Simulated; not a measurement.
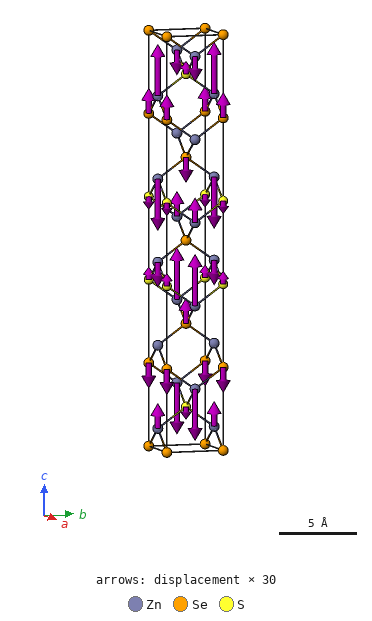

A relaxation of solid Zn5Se3S2 (a generated structure, set up in I-4m2) (coarse preliminary run). The starting structure is drawn; purple arrows show the displacements (the part carried along by the change of the cell is left out), magnified 30 times.

Style: ball-and-stick. Shown: the conventional cell (2 times the calculation's cell), slightly off an axis. Lengths and directions refer to the drawn axes.

Theory: DFT PBE, scalar-relativistic, plane waves, PAW. Set-up: plane-wave cutoff 420 eV; k-point mesh 6 × 6 × 6; occupations gaussian; smearing width 0.1 eV; no spin polarisation; cell and atoms relaxed; force threshold 0.04 eV/Å; at most 70 steps.

**Atoms of which element are displaced furthest, and by how much?**

Zinc: up to 0.11 Å, against 0.06 Å for selenium.

**What did the optimiser do to the structure, and how much energy did it gain?**

Over 2 accepted moves (3 points after the start) the energy falls by 41.4 meV per atom. The largest force component goes from 0.81 to 0.026 eV/Å. The pressure goes from 5.88 to 0.20 GPa. The SCF was repeated once at an unchanged geometry on a basis and grid sized afresh for the cell, which shifted the energy by 0.6 meV per atom at most. The largest moves relative to the cell, 0.11 Å, are those of Zn atoms. By element the largest moves are Zn 0.11 Å, Se 0.06 Å, S 0.03 Å. The volume changes by +7.6 %, with a = b 3.872 → 3.968 Å (+2.5 %), c 27.381 → 28.048 Å (+2.4 %). Near-neighbour distances that change, for instance: Se–Zn 2.371 → 2.462 Å, S–Zn 2.371 → 2.381 Å. Bond angles that change, for instance: S–Zn–S 109.5° → 112.8°, Zn–S–Zn 109.5° → 112.8°, Zn–Se–Zn 109.5° → 107.3°. The space group stays I-4m2 (No. 119).

Timing: the PBE cell relaxation behind this (10 atoms in its input) needed 46 s (wall time) on 4 threads of Intel Xeon at 2.8 GHz (Skylake/Cascade Lake), with a peak memory of 0.91 GiB. Command: `dft run input.yaml --threads 4 --pin off --max-ram 8192MiB --backend cpu --events-out ev --progress --plain --runs-dir out`. The host was shared, so the time is rough. The program was a development build.
